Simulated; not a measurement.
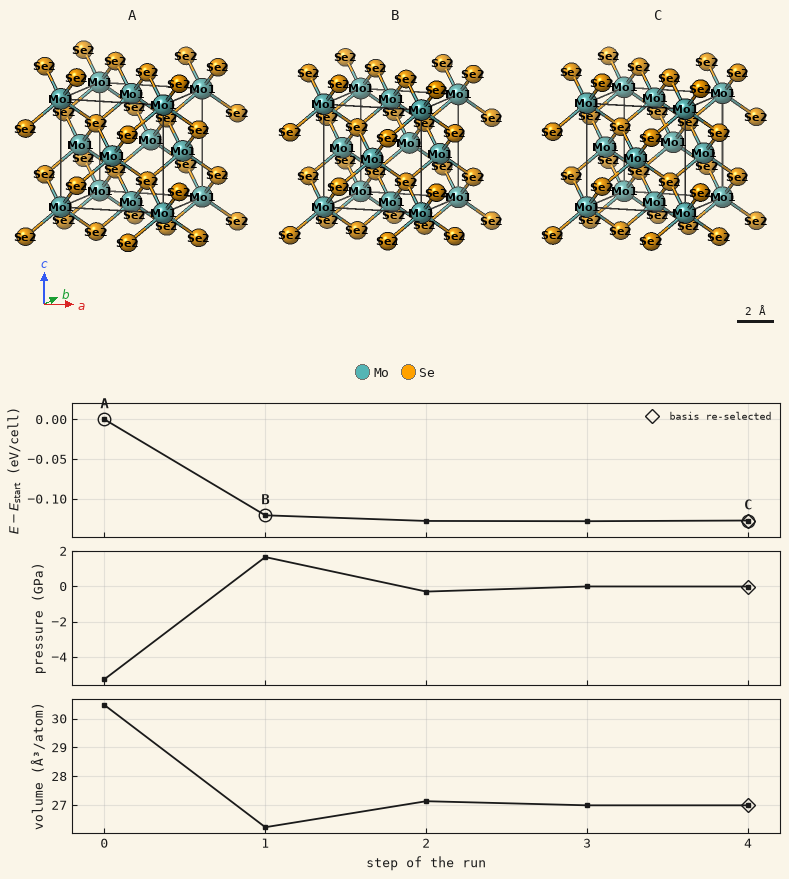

Frames of a relaxation of solid MoSe (built on the zinc blende type), marked on the history of the run. The picture is a ball-and-stick view of the conventional cell (4 times the calculation's cell), seen slightly off an axis. Lengths and directions refer to the drawn axes.

Case: no spin polarisation.

Level of theory: DFT PBE+U, scalar-relativistic, plane waves, PAW. Set-up: plane-wave cutoff 420 eV; k-point mesh 12 × 12 × 12; occupations gaussian; smearing width 0.1 eV; U Mo 4.38 eV; no spin polarisation; cell and atoms relaxed; force threshold 0.01 eV/Å; at most 60 steps.

Question: Describe the path.

Answer: Over 3 accepted moves (4 points after the start) the energy falls by 0.127 eV per cell of the calculation. All forces vanish by symmetry, so only the cell relaxes. The pressure goes from −5.27 to −0.01 GPa. At 1 point the geometry stayed and the basis and grid were re-selected for the new cell (energy shift of 0.8 meV per cell of the calculation at most each time). The atoms keep their places relative to the cell (all moves are under 0.005 Å). The volume changes by −11.4 %, with a = b = c 6.247 → 5.999 Å (−4.0 %). Near-neighbour distances that change, for instance: Mo1–Se2 2.705 → 2.598 Å. The space group stays F-43m (No. 216). Cost: 53 s on 1 thread of Intel(R) Xeon(R) Platinum 8375C CPU @ 2.90GHz (Ice Lake), with other jobs on the host, peak memory 0.52 GiB. Energy changes below include the shifts from bases selected anew. From step 0 to 1: volume −13.9 %, energy −0.121 eV per cell of the calculation. From step 1 to 4: volume +2.9 %, energy −6.6 meV per cell of the calculation.

```csv
step,"E − E(0), meV/atom","pressure, GPa","volume, Å³/atom",note
0,0.00,-5.27,30.472,
1,-60.36,1.66,26.229,
2,-63.91,-0.30,27.132,
3,-64.07,-0.01,26.989,
4,-63.65,-0.01,26.989,"same geometry, new basis"
```
